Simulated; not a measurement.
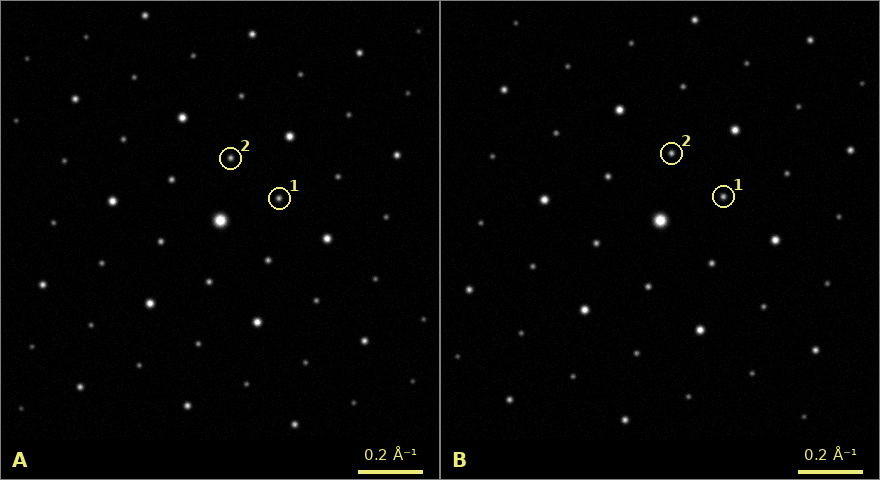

Kinematic electron diffraction patterns (120 kV, B = 0.5 Å², same scale) along [001] of the run's own cell, for the start and the end of one relaxation of Cs2Cl3 with DFT r2SCAN, scalar-relativistic, plane waves, PAW. k mesh 12×12×6. The start is a generated model structure, and the relaxation ends in the nearest stationary point of its symmetry, not necessarily the ground state. Spot 1 is 0 -1 0 and spot 2 is 1 -1 0 in both.

Start structure:

```
Cs Cl
1.0
     5.45109    0.00000    0.00000
    -2.72554    4.72078    0.00000
     0.00000    0.00000    8.07547
Cs Cl
2 3
Direct
  0.33333 0.66667 0.21002
  0.66667 0.33333 0.78998
  0.00000 0.00000 0.00000
  0.33333 0.66667 0.63378
  0.66667 0.33333 0.36622
```

> Which pattern belongs to the start structure, and which to the relaxed one?

B is the start: its cell gives d(1) = 4.721 Å, d(2) = 4.721 Å and an angle of 60.0°. A is the relaxed structure, with d(1) = 5.082 Å (+7.6 %), d(2) = 5.082 Å (+7.6 %) and 60.0°.

> What did the relaxation do to the structure and the energy?

The volume changed by +1.3 % to 42.11 Å³ an atom; with the mean shift removed, the atoms moved by up to 0.57 Å relative to the cell; the space group stayed P-3m1 (No. 164); the free energy fell by 25 meV an atom. Relaxed cell: a = 5.868 Å, b = 5.868 Å, c = 7.061 Å, α = 90.00°, β = 90.00°, γ = 120.00°.

Timing: the r2SCAN cell relaxation behind this (5 atoms in its input) needed 5.5 min of wall time on one thread of Intel Xeon 6975P-C (Granite Rapids), with a peak memory of 1.3 GiB. Launch command: `dft run input.yaml --threads 1 --pin off --max-ram 2560MiB --backend cpu --events-out ev --progress --plain --runs-dir out`. The host was shared, so the time is rough. The program was a development build.
